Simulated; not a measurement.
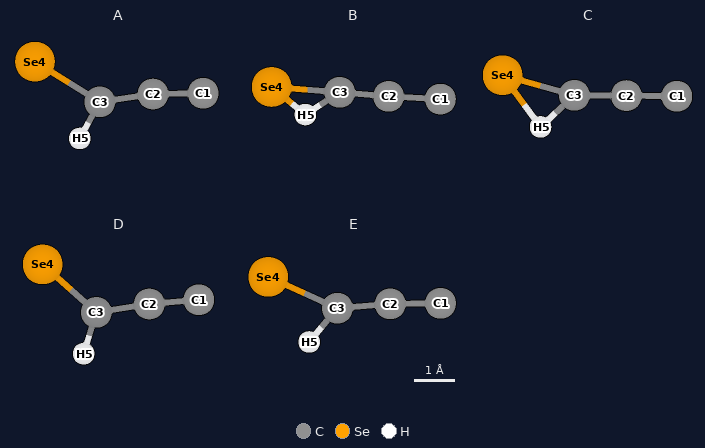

5 geometries from one relaxation of C3HSe (charge −1), in shuffled order. The picture is a ball-and-stick view, seen face on.



Method: RKS PBE-D4/def2-SVPD. Settings: force threshold 0.03 eV/Å; at most 250 steps.

### Put them in the order of the run, from the start to the converged end.

B, C, E, A, D. They are steps 0, 2, 3, 4, 10, at +8.833 eV, +2.590 eV, +1.212 eV, +0.421 eV relative to the last. The energy falls by 8.833 eV in 9 accepted moves (10 points after the start). Largest force component: 22 eV/Å at the start, 0.0032 eV/Å at the end. The line search rejected the trial step at point 7 of the run, counted from 0. The largest move after the best rigid fit is that of H5, 0.84 Å. By element the largest moves are H 0.84 Å, Se 0.83 Å, C 0.36 Å. Among the contacts that change: Se4–H5 1.114 → 2.512 Å, C2–C3 1.264 → 1.379 Å, C3–Se4 1.757 → 1.840 Å, C3–H5 1.060 → 1.110 Å. Bonds break, among them: Se4–H5 (1.11 → 2.51 Å). Bond angles that change, for instance: Se4–C3–H5 37.1° → 114.5°, C2–C3–Se4 179.2° → 129.1°, C2–C3–H5 142.8° → 116.5°.

Cost: a run of the calculation behind this (5 atoms in its input) took 26 s of wall time on 2 threads of Intel Xeon Platinum 8259CL. Launch command: `dft run in.yaml --threads 2 --pin off --events-out ev --progress --plain --max-ram 4352MiB`. The host was shared, and the program was a development build.
